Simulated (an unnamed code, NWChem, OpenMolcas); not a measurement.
# CH2BCl2F (SMILES FB(Cl)CCl): methods side by side

CH2BCl2F has 7 atoms, charge 0, and is taken as a singlet. SMILES: `FB(Cl)CCl`. The coordinates come from a PBE0-D4/def2-TZVP relaxation. This is one conformer, not always the lowest.

```xyz
7

F     1.4494   -0.7682    1.0187
B     0.3549   -0.7469    0.2901
Cl   -0.2485   -2.2637   -0.3335
C    -0.3567    0.6161   -0.0212
Cl    0.4847    1.2038   -1.4934
H    -0.2096    1.3643    0.7569
H    -1.4130    0.5266   -0.2633
```

Each level gives the energy change with the C4–H7 bond stretched from 1.087 to 1.414 Å (eV). The values are calculated.

```tsv
level	kind	program	value (eV)	CPU time (all runs)
HF/6-31G* (spherical functions) (restricted)	Hartree–Fock	NWChem	1.21	–
SVWN5/6-31G* (spherical functions) (restricted)	LDA	unnamed code	0.90	8.2 s
revPBE/6-31G* (spherical functions) (restricted)	GGA	OpenMolcas	0.91	–
r2SCAN/6-31G* (spherical functions) (restricted)	meta-GGA	OpenMolcas	0.99	–
PBE0/6-31G* (spherical functions) (restricted)	global hybrid	NWChem	1.03	–
CAM-B3LYP/6-31G* (spherical functions) (restricted)	range-separated hybrid	unnamed code	1.04	19 s
B2PLYP/6-31G* (spherical functions) (restricted)	double hybrid	OpenMolcas	1.04	–
PBE-QIDH/6-31G* (spherical functions) (restricted)	double hybrid	unnamed code	1.10	24 s
RPA@PBE/6-31G* (spherical functions) (restricted)	RPA	unnamed code	0.95	23 s
CCSD/6-31G* (spherical functions) (restricted)	coupled cluster or CI	unnamed code	1.01	29 s
```

The first shape isn't each level's own minimum. The values span 0.90 to 1.21 eV. CPU times are rough (shared hosts, several kinds of processor).

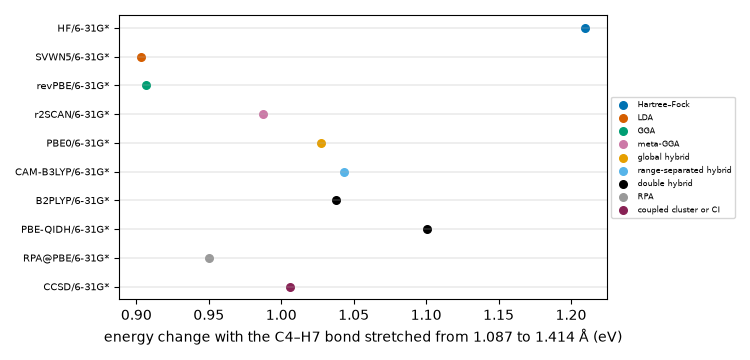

The values of the table, level by level.

Hardware for the timed runs behind this: one thread of Intel Xeon Platinum 8259CL (Skylake/Cascade Lake) or Intel Xeon at 2.3 GHz. The machines were shared with other jobs.
